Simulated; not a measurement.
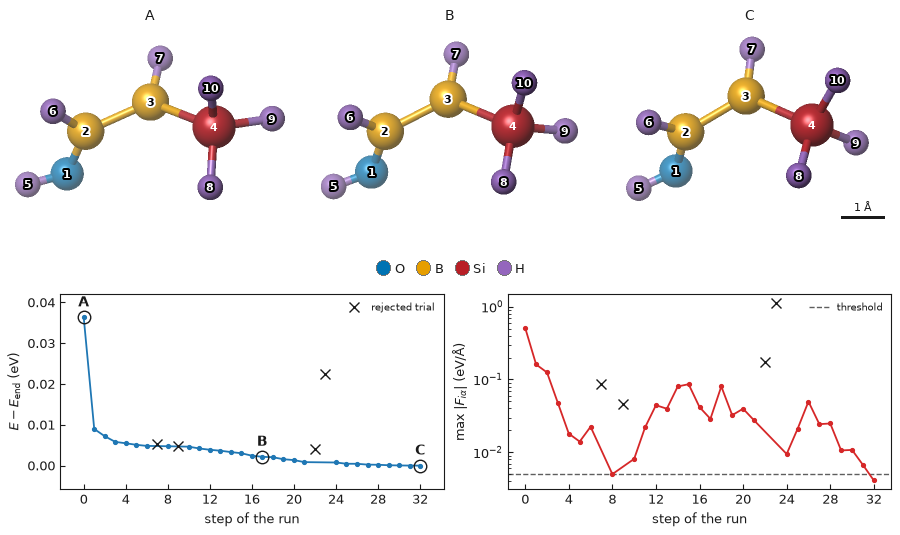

Frames of a relaxation of B2SiH6O, marked on the history of the run. A ball-and-stick model, seen at a tilt.

The start comes from PBE-D4/def2-SVP.

These are results of RKS PBE0-D4/def2-TZVP, not measurements. Set-up: force threshold 0.005 eV/Å; at most 150 steps.

Q: What happens along the run?

A: The energy falls by 0.036 eV in 28 accepted moves (32 points after the start). The largest force component goes from 0.51 to 0.0041 eV/Å. The line search rejected the trial steps at points 7, 9, 22, 23 of the run, counted from 0. The atom that moves furthest after the best rigid fit is H9 (0.75 Å). Largest moves by element: H 0.75 Å, B 0.26 Å, O 0.26 Å, Si 0.09 Å. Among the contacts that change: Si4–H10 1.515 → 1.490 Å, B2–H6 1.238 → 1.215 Å, B3–H7 1.222 → 1.200 Å, O1–H5 0.974 → 0.960 Å. Bond angles that change, for instance: B3–Si4–H9 112.6° → 105.2°, B3–Si4–H10 106.0° → 112.9°, B3–B2–H6 114.2° → 116.4°. Among other motions, groups turn about B3–Si4 by about 35°. From step 0 to 17: H9 moves most (0.39 Å), energy −0.034 eV. From step 17 to 32: H9 moves most (0.37 Å), energy −0.002 eV.

```
step  E − E(0), eV  largest force component, eV/Å      note
   0        0.0000                         0.5092          
   1       -0.0273                         0.1608          
   2       -0.0291                         0.1249          
   3       -0.0305                         0.0475          
   4       -0.0308                         0.0181          
   5       -0.0312                         0.0140          
   6       -0.0315                         0.0224          
   7       -0.0311                         0.0880  rejected
   8       -0.0316                         0.0050          
   9       -0.0315                         0.0458  rejected
  10       -0.0317                         0.0081          
  11       -0.0321                         0.0220          
  12       -0.0324                         0.0444          
  13       -0.0327                         0.0397          
  15       -0.0333                         0.0861          
  16       -0.0339                         0.0417          
  17       -0.0342                         0.0288          
  18       -0.0343                         0.0803          
  19       -0.0348                         0.0324          
  20       -0.0350                         0.0397          
  22       -0.0322                         0.1733  rejected
  23       -0.0139                         1.1355  rejected
  24       -0.0356                         0.0095          
  25       -0.0359                         0.0209          
  26       -0.0359                         0.0498          
  27       -0.0361                         0.0244          
  29       -0.0362                         0.0106          
  30       -0.0363                         0.0108          
  31       -0.0363                         0.0067          
  32       -0.0363                         0.0041
```

Timing: the PBE0-D4/def2-TZVP relaxation behind this (10 atoms in its input) took 1.9 min of wall time on 2 threads of Arm Neoverse V1. Command: `dft run in.yaml --threads 2 --pin off --events-out ev --progress --plain --max-ram 4352MiB`. The host was shared, so the time is rough. The program was a development build.
